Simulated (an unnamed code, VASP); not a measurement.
# Si3H (Si(100), buckled dimers) in two plane-wave programs

Aim: how closely do two programs agree when they are given the same cell, functional and k mesh? The structure shown is the end of the VASP relaxation below.

Main program and level: unnamed code; plane waves, with VASP 6.6.1 beside it; single point at PBE with D3(BJ) and single point at PBE.

## (1) Set-up

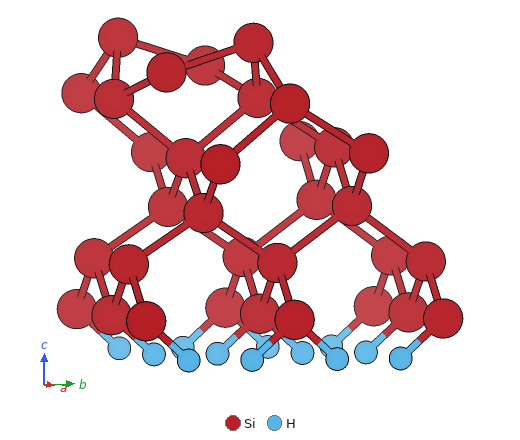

Start, viewed from the side, with the c axis up; silicon red, hydrogen blue. Some periodic images of atoms are drawn too.

The cell holds 32 atoms: 24 Si and 8 H. Cell: a = 7.707 Å, b = 7.707 Å, c = 26.930 Å, α = 90.0°, β = 90.0°, γ = 90.0°. It derives from Si. As first built, before any earlier steps moved the atoms: six layers of Si with buckled dimers on top and H below. Vacuum lies along c.

## (2) VASP: relaxation, PBE with D3(BJ)

This run makes the geometry at which the two programs are then compared.

Lines of VASP's logs that name or quote its potential files are left out.

The input, INCAR:

```
SYSTEM = Si3H
PREC = Normal
ENCUT = 300
EDIFF = 1E-05
NELM = 120
ISMEAR = 0
SIGMA = 0.05
LREAL = Auto
ALGO = Fast
GGA = PE
IVDW = 12
NBANDS = 80
LORBIT = 11
LWAVE = .FALSE.
LCHARG = .FALSE.
KPAR = 4
NCORE = 2
IBRION = 2
NSW = 40
ISIF = 2
EDIFFG = -0.03
POTIM = 0.4
MAXMIX = 40
IDIPOL = 3
LDIPOL = .TRUE.
DIPOL = 0.5 0.5 0.401
```

The input, POSCAR:

```
Si3H
1.0
    7.7074639149      0.0000000000      0.0000000000
    0.0000000000      7.7074639149      0.0000000000
    0.0000000000      0.0000000000     26.9303520000
Si H
24 8
Selective dynamics
Direct
    0.0000000000      0.0000000000      0.3157318600  F F F
    0.5000000000      0.0000000000      0.3157318600  F F F
    0.0000000000      0.5000000000      0.3157318600  F F F
    0.5000000000      0.5000000000      0.3157318600  F F F
    0.2500000000      0.0000000000      0.3663253300  F F F
    0.7500000000      0.0000000000      0.3663253300  F F F
    0.2500000000      0.5000000000      0.3663253300  F F F
    0.7500000000      0.5000000000      0.3663253300  F F F
    0.2500000000      0.2500000000      0.4169188000  T T T
    0.7500000000      0.2500000000      0.4169188000  T T T
    0.2500000000      0.7500000000      0.4169188000  T T T
    0.7500000000      0.7500000000      0.4169188000  T T T
    0.0000000000      0.2500000000      0.4675122700  T T T
    0.5000000000      0.2500000000      0.4675122700  T T T
    0.0000000000      0.7500000000      0.4675122700  T T T
    0.5000000000      0.7500000000      0.4675122700  T T T
    0.0000000000      0.0000000000      0.5181057400  T T T
    0.5000000000      0.0000000000      0.5181057400  T T T
    0.0000000000      0.5000000000      0.5181057400  T T T
    0.5000000000      0.5000000000      0.5181057400  T T T
    0.2500000000      0.0973082700      0.5798390600  T T T
    0.7500000000      0.0973082700      0.5538460800  T T T
    0.2500000000      0.4026917300      0.5538460800  T T T
    0.7500000000      0.4026917300      0.5798390600  T T T
    0.0000000000      0.1430561400      0.2784961700  F F F
    0.0000000000      0.8569438600      0.2784961700  F F F
    0.5000000000      0.1430561400      0.2784961700  F F F
    0.5000000000      0.8569438600      0.2784961700  F F F
    0.0000000000      0.6430561400      0.2784961700  F F F
    0.0000000000      0.3569438600      0.2784961700  F F F
    0.5000000000      0.6430561400      0.2784961700  F F F
    0.5000000000      0.3569438600      0.2784961700  F F F
```

The input, KPOINTS:

```
Automatic mesh
0
Gamma
3 3 1
0 0 0
```

Potentials, in the order of the species: Si and H (PBE family, release 64).

Launch:

```console
mpirun -np 8 vasp_std
```

Numbers of over 12 decimals in the logs are rounded to 6 here.

The program printed:

```text
[banner, memory and clock lines left out]
running    8 mpi-ranks, on    1 nodes
[...]
LDA part: xc-table for (Slater+PW92), standard interpolation
 POSCAR, INCAR and KPOINTS ok, starting setup
[...]
entering main loop
       N       E                     dE             d eps       ncg     rms          rms(c)
DAV:   1     0.379130464245E+03    0.37913E+03   -0.24733E+04   656   0.604E+02
DAV:   2    -0.108698847679E+03   -0.48783E+03   -0.47147E+03   896   0.149E+02
DAV:   3    -0.153042881471E+03   -0.44344E+02   -0.43606E+02   768   0.453E+01
DAV:   4    -0.154485387316E+03   -0.14425E+01   -0.14377E+01   904   0.968E+00
[...]
RMM:  21    -0.149272999354E+03   -0.17955E-04   -0.10370E-06   340   0.273E-03    0.601E-04
RMM:  22    -0.149273015327E+03   -0.15973E-04   -0.80408E-07   303   0.243E-03    0.381E-04
RMM:  23    -0.149273023211E+03   -0.78844E-05   -0.53154E-07   273   0.212E-03
   1 F= -.15551999E+03 E0= -.15551952E+03  d E =-.155520E+03
[... from here on, the cycles between the ionic steps are left out ...]
   2 F= -.15592676E+03 E0= -.15592663E+03  d E =-.406773E+00
  10 F= -.15659887E+03 E0= -.15659878E+03  d E =-.214458E-01
  11 F= -.15660610E+03 E0= -.15660607E+03  d E =-.286721E-01
  12 F= -.15661316E+03 E0= -.15661315E+03  d E =-.705717E-02
  13 F= -.15661344E+03 E0= -.15661343E+03  d E =-.734035E-02
  14 F= -.15661775E+03 E0= -.15661775E+03  d E =-.431136E-02
  15 F= -.15661798E+03 E0= -.15661797E+03  d E =-.453506E-02
  16 F= -.15662026E+03 E0= -.15662025E+03  d E =-.228099E-02
  17 F= -.15662074E+03 E0= -.15662073E+03  d E =-.276141E-02
  18 F= -.15662057E+03 E0= -.15662056E+03  d E =-.259636E-02
  19 F= -.15662086E+03 E0= -.15662085E+03  d E =-.288798E-02
  20 F= -.15662219E+03 E0= -.15662217E+03  d E =-.133041E-02
 trial-energy change:   -0.001330  1 .order   -0.001302   -0.002463   -0.000141
 step:   2.9687(harm=  2.9687)  dis= 0.00439  next Energy=  -156.622170 (dE=-0.131E-02)
 reached required accuracy - stopping structural energy minimisation
```

Hardware: 8 MPI ranks of Intel Xeon Platinum 8259CL at 2.50GHz (Skylake/Cascade Lake), shared host.

From OUTCAR (step 2):

```text
 Edisp (eV)   -6.21728

 Edisp (eV)   -6.21965

  Total      -5.64045     4.44842    -6.11708     0.00000     0.00000     0.00000
  in kB      -5.64884     4.45503    -6.12618     0.00000     0.00000     0.00000
  external pressure =       -2.44 kB  Pullay stress =        0.00 kB

 POSITION                                       TOTAL-FORCE (eV/Angst)
 -----------------------------------------------------------------------------------
      0.00000      0.00000      8.50277         0.000803     -0.157852     -0.269596
      3.85373      0.00000      8.50277        -0.000803     -0.157852     -0.269596
      0.00000      3.85373      8.50277        -0.000803      0.157852     -0.269596
      3.85373      3.85373      8.50277         0.000803      0.157852     -0.269596
      1.92687      0.00000      9.86527        -0.000000     -0.474689     -0.332532
      5.78060      0.00000      9.86527        -0.000000     -0.287979     -0.296431
      1.92687      3.85373      9.86527        -0.000000      0.287979     -0.296431
      5.78060      3.85373      9.86527        -0.000000      0.474689     -0.332532
      1.92687      1.91590     11.14737        -0.000000      0.023641      0.002769
      5.78060      1.93784     11.14737        -0.000000     -0.023641      0.002769
      1.92687      5.77151     11.28965        -0.000000     -0.001693     -0.011443
      5.78060      5.78969     11.28965        -0.000000      0.001693     -0.011443
      0.00000      1.92687     12.45655        -0.000000     -0.000000      0.005687
      3.85373      1.92687     12.45655        -0.000000     -0.000000      0.005687
[...]
-----------------------------------------------------------------------------------
    total drift:                               -0.000000      0.000000     -0.012440

  FREE ENERGIE OF THE ION-ELECTRON SYSTEM (eV)
  ---------------------------------------------------
  free  energy   TOTEN  =      -156.6221945222 eV

  energy  without entropy=     -156.6221518256  energy(sigma->0) =     -156.62217317

 reached required accuracy - stopping structural energy minimisation

[... 3 further parts left out ...]
[key lines of the parts left out:]
E-fermi :  -1.6762
```

## (3) the unnamed code: single point, PBE with D3(BJ)

The unnamed code runs on its default PAW (the set named soft_2) files.

The same cell, functional, mesh and smearing now go to the unnamed code, which takes its cutoff from its data sets.

The input, input.yaml:

```yaml
crystal:
  lattice:
    - [7.70746391, 0.0, 0.0]
    - [0.0, 7.70746391, 0.0]
    - [0.0, 0.0, 26.930352]
  atoms:
    - { symbol: Si, position: [0.0, 0.0, 0.31573186] }
    - { symbol: Si, position: [0.5, 0.0, 0.31573186] }
    - { symbol: Si, position: [0.0, 0.5, 0.31573186] }
    - { symbol: Si, position: [0.5, 0.5, 0.31573186] }
    - { symbol: Si, position: [0.25, 0.0, 0.36632533] }
    - { symbol: Si, position: [0.75, 0.0, 0.36632533] }
    - { symbol: Si, position: [0.25, 0.5, 0.36632533] }
    - { symbol: Si, position: [0.75, 0.5, 0.36632533] }
    - { symbol: Si, position: [0.25, 0.24857683, 0.41393315] }
    - { symbol: Si, position: [0.75, 0.25142317, 0.41393315] }
    - { symbol: Si, position: [0.25, 0.74882031, 0.41921644] }
    - { symbol: Si, position: [0.75, 0.75117969, 0.41921644] }
    - { symbol: Si, position: [0.0, 0.25, 0.46254695] }
    - { symbol: Si, position: [0.5, 0.25, 0.46254695] }
    - { symbol: Si, position: [0.0, 0.75, 0.47146958] }
    - { symbol: Si, position: [0.5, 0.75, 0.47146958] }
    - { symbol: Si, position: [0.01501614, 0.01195142, 0.51867766] }
    - { symbol: Si, position: [0.48498386, 0.01195142, 0.51867766] }
    - { symbol: Si, position: [0.98498386, 0.48804858, 0.51867766] }
    - { symbol: Si, position: [0.51501614, 0.48804858, 0.51867766] }
    - { symbol: Si, position: [0.25, 0.08061026, 0.57326941] }
    - { symbol: Si, position: [0.75, 0.12674275, 0.54633259] }
    - { symbol: Si, position: [0.25, 0.37325725, 0.54633259] }
    - { symbol: Si, position: [0.75, 0.41938974, 0.57326941] }
    - { symbol: H, position: [0.0, 0.14305614, 0.27849617] }
    - { symbol: H, position: [0.0, 0.85694386, 0.27849617] }
    - { symbol: H, position: [0.5, 0.14305614, 0.27849617] }
    - { symbol: H, position: [0.5, 0.85694386, 0.27849617] }
    - { symbol: H, position: [0.0, 0.64305614, 0.27849617] }
    - { symbol: H, position: [0.0, 0.35694386, 0.27849617] }
    - { symbol: H, position: [0.5, 0.64305614, 0.27849617] }
    - { symbol: H, position: [0.5, 0.35694386, 0.27849617] }
hamiltonian:
  xc: pbe
  pseudopotentials: { kind: paw }
  dispersion: d3bj
kpoints:
  mp_grid: { grid: [3, 3, 1] }
scf:
  occupations: { method: gaussian, width: 0.05 }
  n_extra_bands: 12
efield:
  axis: 3
  dipole_correction: true
  ramp_width: 0.04
output:
  forces: true
  eigenvalues: true
```

Launch:

```console
dft run input.yaml --threads 8 --pin off --max-ram 18432MiB --backend cpu --events-out ev --progress --plain --runs-dir out
```

The program printed:

```text
scf.n_extra_bands = 12 over 52 filled bands (N_el = 104.0): the run solves 64 bands
Engine: dft, aarch64-unknown-linux-gnu
Pseudopotentials: kind: paw
Pseudopotential: Si, paw, valence charge 4, recommended cutoff 420 eV (normal), Si.paw
Pseudopotential: H, paw, valence charge 1, recommended cutoff 420 eV (normal), H.paw
Functional definition: PBE
  parameter kappa = 0.804
  parameter beta = 0.066725
  exchange = pbe_x(kappa = kappa, mu = beta*pi^2/3)
  correlation = pbe_c(beta = beta)
Crystal: 32 atoms, lattice volume = 1599.798 Å³
Basis set: ecut = 420 eV, 31263 PW (Γ), exchange–correlation on 108×108×384 points (8 copies of the dense FFT grid, shifted against one another)
Bands: 64, of which v1, the nominal top of the filled ones, is band 52 counted from 1 (51 counted from 0)
Symmetry: 4 space group operations
Space group: Pma2 (ITA 28), of the structure as read, at distance tolerance 1.2e-4 Å
k-points: 4 of 9
Non-local potential: Si, projectors of the file, l = 0: 2, l = 1: 2, l = 2: 2
Non-local potential: H, projectors of the file, l = 0: 2, l = 1: 1
PAW form: soft (Blöchl's): semilocal exchange-correlation on the pseudo side does not see the compensation charge
PAW one-centre angular grid: Si, 110 points (default); XC on 64 Gauss nodes
PAW one-centre angular grid: H, 110 points (default); XC on 64 Gauss nodes
Initial density: superposition of atomic densities (neutral atoms: chi_scale 0, normalization atom), corrected by the library's trained network
Initial wavefunctions: pseudopotential atomic-orbital guess
Functional: x = pbe(κ = 0.804, μ = 0.219515), c = pbe(β = 0.066725)
SCF iter   1: F=—  HF=-15385.965887 eV  |F-HF|=—  |Δ(HF+E_count)|=         —  Δρ=2.23e-3  dr2=3.47e-1  ethr=1.77e-3  p=-0.126 e·Å  D=-1.43e-2 V/Å  ΔV_dip=0.38 eV  dr2_dipole=5.54e-2  V_vac-E_F(+/−)=4.99/4.60 eV  ⟨swp⟩=9.2  Hψ=1512  notcnv=0  defer=2
efield: sawtooth ramp at fractional position 0.9059 (placed from the atoms, in the widest stretch of the axis that holds none; the zero of the levels goes with the place), width 0.0400; the density the first Hamiltonian is built on has a dipole p = -0.126 e·Å; the dipole correction subtracts the counter field D = -1.43e-2 V/Å, which shifts the + side's vacuum level by +0.38 eV against the − side's; the planar-averaged density in the ramp window peaks in size at 2.9e-6 e/Å³
preconditioner: auto → Resta (q_TF=auto, 1.730 Å⁻¹)  ε∞=2.9  [insulator: Δε(μ)=0.328 eV  Ē_g=6.866 eV  σ=0.050 eV  W_gap=1.00  n_scr=130 (ndim 8)  ℏωp=9.5 eV  f_vac=0.598  D(μ)=0.00/eV (n_scr^D=0)  ε∞_Penn≈2.9  vacuum switching on, ρ_ref=3.4e-3 e/Å³]
SCF iter   2: F=—  HF=-15385.936229 eV  |F-HF|=—  |Δ(HF+E_count)|=   2.97e-2  Δρ=1.21e-3  dr2=1.36e-1  ethr=3.34e-4  p=0.038 e·Å  D=4.31e-3 V/Å  ΔV_dip=-0.12 eV  dr2_dipole=3.89e-2  V_vac-E_F(+/−)=4.98/5.10 eV  ⟨swp⟩=4.5  Hψ=477  notcnv=0  defer=30
SCF iter   3: F=—  HF=-15385.925597 eV  |F-HF|=—  |Δ(HF+E_count)|=   1.06e-2  Δρ=7.37e-4  dr2=2.90e-2  ethr=1.30e-4  p=-0.063 e·Å  D=-7.18e-3 V/Å  ΔV_dip=0.19 eV  dr2_dipole=7.75e-3  V_vac-E_F(+/−)=5.04/4.85 eV  ⟨swp⟩=3.5  Hψ=348  notcnv=0  defer=30
SCF iter   4: F=—  HF=-15385.925153 eV  |F-HF|=—  |Δ(HF+E_count)|=   4.45e-4  Δρ=3.94e-4  dr2=6.17e-3  ethr=2.79e-5  p=-0.027 e·Å  D=-3.03e-3 V/Å  ΔV_dip=0.08 eV  dr2_dipole=1.06e-4  V_vac-E_F(+/−)=5.00/4.92 eV  ⟨swp⟩=2.0  Hψ=311  notcnv=0  defer=30
SCF iter   5: F=—  HF=-15385.925404 eV  |F-HF|=—  |Δ(HF+E_count)|=   2.51e-4  Δρ=1.27e-4  dr2=5.20e-4  ethr=5.93e-6  p=-0.028 e·Å  D=-3.12e-3 V/Å  ΔV_dip=0.08 eV  dr2_dipole=2.02e-6  V_vac-E_F(+/−)=5.01/4.93 eV  ⟨swp⟩=2.2  Hψ=408  notcnv=0  defer=30
SCF iter   6: F=—  HF=-15385.925579 eV  |F-HF|=—  |Δ(HF+E_count)|=   1.75e-4  Δρ=3.67e-5  dr2=3.07e-5  ethr=5.00e-7  p=-0.027 e·Å  D=-3.06e-3 V/Å  ΔV_dip=0.08 eV  dr2_dipole=1.75e-7  V_vac-E_F(+/−)=5.02/4.93 eV  ⟨swp⟩=2.2  Hψ=391  notcnv=0  defer=30
SCF iter   7: F=—  HF=-15385.925909 eV  |F-HF|=—  |Δ(HF+E_count)|=   3.29e-4  Δρ=1.02e-5  dr2=4.54e-6  ethr=2.95e-8  p=-0.026 e·Å  D=-2.97e-3 V/Å  ΔV_dip=0.08 eV  dr2_dipole=2.58e-8  V_vac-E_F(+/−)=5.01/4.93 eV  ⟨swp⟩=2.2  Hψ=408  notcnv=0  defer=30
SCF iter   8: F=—  HF=-15385.925910 eV  |F-HF|=—  |Δ(HF+E_count)|=   1.51e-6  Δρ=3.43e-6  dr2=3.09e-7  ethr=4.37e-9  p=-0.026 e·Å  D=-2.95e-3 V/Å  ΔV_dip=0.08 eV  dr2_dipole=9.16e-9  V_vac-E_F(+/−)=5.01/4.93 eV  ⟨swp⟩=2.0  Hψ=365  notcnv=0  defer=30
SCF iter   9: F=-15385.925910 eV  HF=-15385.925910 eV  |F-HF|=5.42e-10  |Δ(HF+E_count)|=   2.20e-7  Δρ=8.35e-7  dr2=2.75e-8  ethr=9.62e-11  p=-0.026 e·Å  D=-2.93e-3 V/Å  ΔV_dip=0.08 eV  dr2_dipole=7.09e-11  V_vac-E_F(+/−)=5.01/4.93 eV  ⟨swp⟩=17.5  Hψ=1570  notcnv=0
SCF 1 converged in 9 iterations: F = -15385.925910 eV  dr2 = 2.75e-8
  greatest PAW one-centre occupation: 0.676 electrons in one spin orbital (limit 2), on the Si atom at site 23 (counted from 0), in its partial waves of l = 0
SCF converged after 9 iterations
Free energy (F): -15385.925910 eV
Harris-Foulkes:  -15385.925910 eV  (|F-HF|=5.42e-10)
Internal energy: -15385.925855 eV  (E = F + TS)
E sigma→0 (E₀):  -15385.925883 eV
Entropy (-TS):   -0.000056 eV (-0.002 meV/atom)
Fermi energy:    -1.546783 eV
Dipole field:    D = -0.002926 V/Å  (p = -0.025868 e·Å, saw-weighted, corrected)
Work function:   Φ+ = 5.0132 eV   Φ− = 4.9344 eV
Levels:          The Fermi level and band energies are counted from a zero that moves with the ramp; work functions are not
--- Per-component energies (eV) ---
  E_band       = -656.843680
  E_kinetic    = 1067.722220
  E_local      = -34574.697118  (includes V_loc(G=0)·N_el)
  E_nonlocal   = 636.366506
  E_hartree    = 16741.114464
  E_xc         = -1389.916725
  E_vxc        = -1205.133788  (∫ρ·V_xc dr)
  E_paw        = -12309.667926  (= ΣΔE_a)
  E_vpaw       = -63.349132  (= ΣTr[D̂ρ^β])
  E_aug_tail   = -0.009748  (compensation charges beyond the density's cutoff)
  E_efield     = 0.000038  (sawtooth field / dipole correction)
  E_vefield    = 0.019149  (∫n·V_field dr)
  E_ewald      = 14449.382656
  E_disp       = -6.220222  (pairwise vdW)
  E_smearing   = -0.000056  (= −TS)
  E_closure    = -0.000000  (closes the sum)
  Σ components = -15385.925910   (vs F -15385.925910, Δ=0.00e0)
--- Forces (eV/Å), atoms counted from 1 ---
  atom   1  Si     0.00120566    -0.15697148    -0.30536831
  atom   2  Si    -0.00120566    -0.15697148    -0.30536831
  atom   3  Si    -0.00120566     0.15697148    -0.30536831
  atom   4  Si     0.00120566     0.15697148    -0.30536831
  atom   5  Si     0.00000000    -0.47424034    -0.33174859
  atom   6  Si     0.00000000    -0.28639165    -0.29418889
  atom   7  Si     0.00000000     0.28639165    -0.29418889
  atom   8  Si     0.00000000     0.47424034    -0.33174859
  atom   9  Si     0.00000000     0.02193041     0.00769384
  atom  10  Si     0.00000000    -0.02193041     0.00769384
  atom  11  Si     0.00000000    -0.00309356    -0.01761180
  atom  12  Si     0.00000000     0.00309356    -0.01761180
  atom  13  Si     0.00000000     0.00000000     0.00606905
  atom  14  Si     0.00000000    -0.00000000     0.00606905
  atom  15  Si    -0.00000000     0.00000000     0.00722011
  atom  16  Si     0.00000000     0.00000000     0.00722011
  atom  17  Si     0.00231097     0.00585371    -0.00638512
  atom  18  Si    -0.00231097     0.00585371    -0.00638512
  atom  19  Si    -0.00231097    -0.00585371    -0.00638512
  atom  20  Si     0.00231097    -0.00585371    -0.00638512
  atom  21  Si     0.00000000     0.02002763    -0.00889687
  atom  22  Si     0.00000000     0.00898351    -0.00537048
  atom  23  Si     0.00000000    -0.00898351    -0.00537048
  atom  24  Si     0.00000000    -0.02002763    -0.00889687
  atom  25  H      0.00538263     0.11331847     0.33158079
  atom  26  H     -0.01070071    -0.09323755     0.29859732
  atom  27  H     -0.00538263     0.11331847     0.33158079
  atom  28  H      0.01070071    -0.09323755     0.29859732
  atom  29  H      0.01070071     0.09323755     0.29859732
  atom  30  H     -0.00538263    -0.11331847     0.33158079
  atom  31  H     -0.01070071     0.09323755     0.29859732
  atom  32  H      0.00538263    -0.11331847     0.33158079
  max |Σ_I F_I| component: 3.14e-5 eV/Å
--- Band table (eV) ---
  k-point 0: bands = [... 48 lower, -2.2103, -2.1679, -1.9328, -1.9188, -1.4375, -0.5957, -0.5189, -0.4291, ... 8 higher]
  k-point 1: bands = [... 48 lower, -2.1843, -2.0085, -1.8751, -1.8229, -1.3197, -0.5862, -0.0158, 0.1449, ... 8 higher]
  k-point 2: bands = [... 48 lower, -2.2946, -2.2234, -2.0999, -1.7559, -0.8141, -0.6690, -0.0168, 0.1755, ... 8 higher]
  k-point 3: bands = [... 48 lower, -2.6547, -2.6103, -1.9679, -1.6699, -0.6460, -0.4707, 0.2897, 0.4862, ... 8 higher]
```

Elapsed: 12 s, on 8 threads of Arm Neoverse N1, shared host; peak memory 2.3 GiB; 89 s of CPU time.

The column dr2 measures how far the density is from self-consistency, as an energy; F and HF (Harris–Foulkes) agree once it is small.

## (4) Differences

Known differences besides the PAW data sets themselves: the cutoff is 420 eV in the unnamed code and 300 eV in VASP (PREC = Normal, projectors in real space); VASP leaves aspherical gradient terms in its spheres out (LASPH is not set), the unnamed code keeps them. Total energies have different zeros and are not compared.

Compared:

```csv
quantity,unnamed code,VASP,difference
gap on the k mesh (eV),0.232,0.238,-0.006
```

Forces on 10 of the 32 atoms, picked by the larger force of the two programs (eV/Å; atoms numbered as in POSCAR):

| atom | unnamed code x, y, z | VASP x, y, z |
| --- | --- | --- |
| Si3 | -0.001, 0.157, -0.305 | -0.001, 0.158, -0.270 |
| Si4 | 0.001, 0.157, -0.305 | 0.001, 0.158, -0.270 |
| Si5 | 0.000, -0.474, -0.332 | 0.000, -0.475, -0.333 |
| Si6 | 0.000, -0.286, -0.294 | 0.000, -0.288, -0.296 |
| Si7 | 0.000, 0.286, -0.294 | 0.000, 0.288, -0.296 |
| Si8 | 0.000, 0.474, -0.332 | 0.000, 0.475, -0.333 |
| H25 | 0.005, 0.113, 0.332 | 0.005, 0.129, 0.315 |
| H27 | -0.005, 0.113, 0.332 | -0.005, 0.129, 0.315 |
| H30 | -0.005, -0.113, 0.332 | -0.005, -0.129, 0.315 |
| H32 | 0.005, -0.113, 0.332 | 0.005, -0.129, 0.315 |

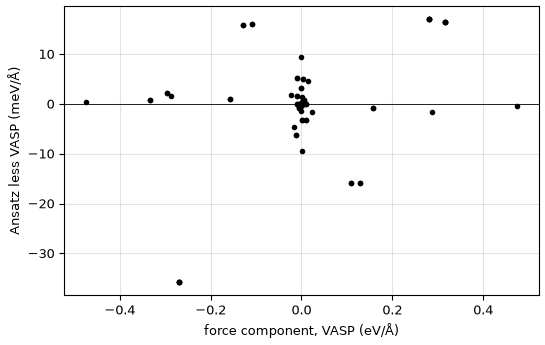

Difference of the force components against their size.

The forces differ by 10 meV/Å r.m.s., which is 6.6 % of the r.m.s. force of 0.15 eV/Å (both taken over all components, held atoms included).

[end of part 1 of 2]

[Lines on the potential files, build, host, timing and source positions are cut from VASP's logs without a mark.]

[Logs are printed without paths, hosts, clocks, repeated set-up lines and the standing remarks that a program may print on its own settings, such as how far it seeks lower states.]

[Hosts, paths, dates, database ids (printed as entryN), source tags and the programs' standing remarks are cut or masked in the printed files.]
